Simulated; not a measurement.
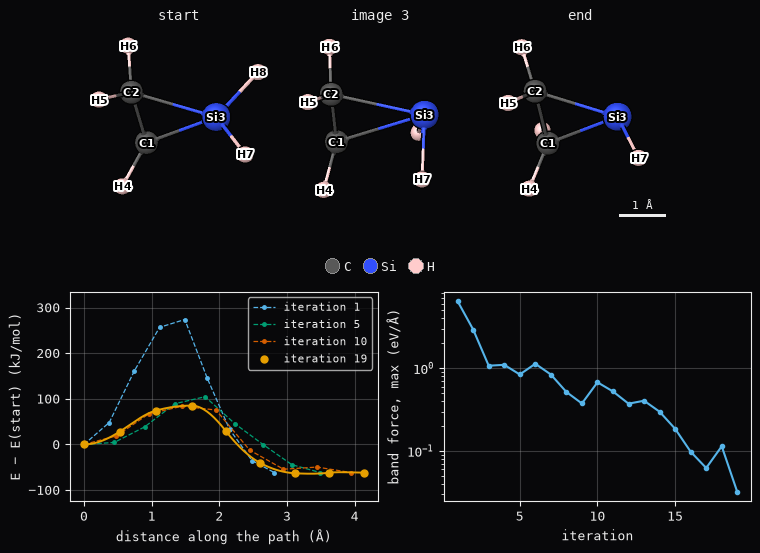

NEB run on C2H5Si (multiplicity 2). Images are numbered from 0 (start) to 8 (end). The plot follows the band through its iterations. The picture is a ball-and-stick view, seen face on.

Level of theory: UKS BLYP-D4/cc-pVDZ. Settings: 7 movable images; climbing image; force threshold 0.05 eV/Å; iteration limit 60; starting path through a guess of the saddle point.

**Judge this run.**

The result is final at these settings. The band converged in 19 iterations. The largest component of the band force went from 6.4 to 0.032 eV/Å. The climbing image converged on the top of the path. Its vibrational analysis gives one imaginary mode (604i cm⁻¹), as a transition state must have. The first iteration put the highest image at 273.8 kJ/mol. The highest point, image 3, lies 85.1 kJ/mol above the start and 146.8 kJ/mol above the end; the end is at −61.7 kJ/mol relative to the start. Image 6 lies below both ends, at −63.1 kJ/mol, which points to an intermediate minimum that so few images don't resolve.

Wall time of the runs: BLYP-D4/cc-pVDZ vibrational analysis, 32 s; BLYP-D4/cc-pVDZ path search (8 atoms), 2.5 min. They ran on 2 threads of Intel Xeon Platinum 8488C (Sapphire Rapids). The times give a sense of scale, and aren't a controlled comparison. The hosts were shared with other jobs. The program was a development build.
